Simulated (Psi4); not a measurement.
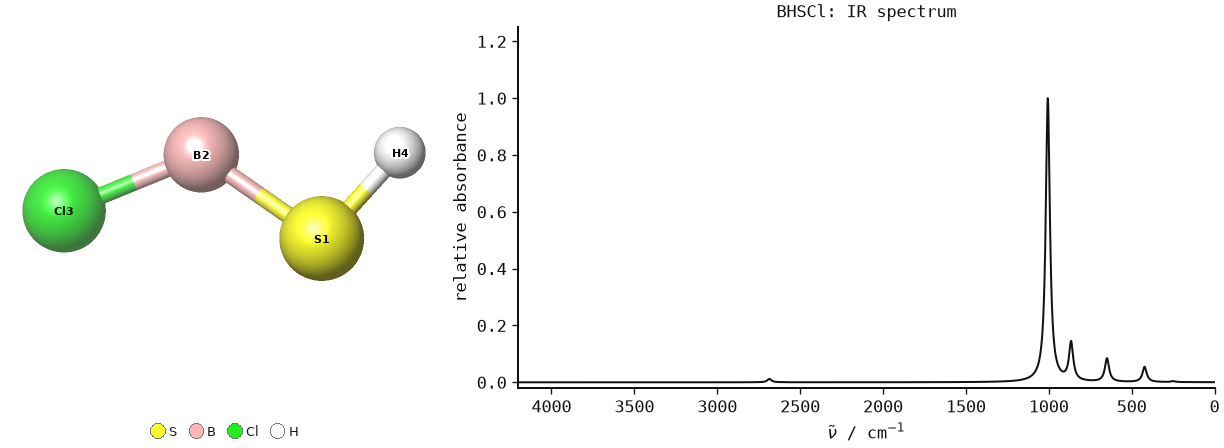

Infrared spectrum of BHSCl, SMILES S[B]Cl, doublet. Unscaled harmonic wavenumbers and double-harmonic intensities, r2SCAN/6-31G(d), Psi4, at a geometry relaxed at this level, isolated molecule. Lorentzian lines of 30 cm⁻¹ full width. Close modes add up in the curve.

Which lines are the most intense?

Answer. 1005.9 cm⁻¹ (254.8 km/mol), 865.4 cm⁻¹ (34.2 km/mol) and 649.0 cm⁻¹ (21.0 km/mol).

Which is the highest mode?

Answer. 2685.6 cm⁻¹ (3.0 km/mol).

List the modes.

Answer.
| cm⁻¹ | km/mol |
| --- | --- |
| 249.5 | 0.9 |
| 422.0 | 13.7 |
| 649.0 | 21.0 |
| 865.4 | 34.2 |
| 1005.9 | 254.8 |
| 2685.6 | 3.0 |

Note: double-zeta basis.

Time and hardware: the Psi4 run behind this (4 atoms in its input) needed 7.7 min on one thread of AMD EPYC 7571. The command was `psi4 -n 1 input.inp input.out`. The host was shared with other jobs.
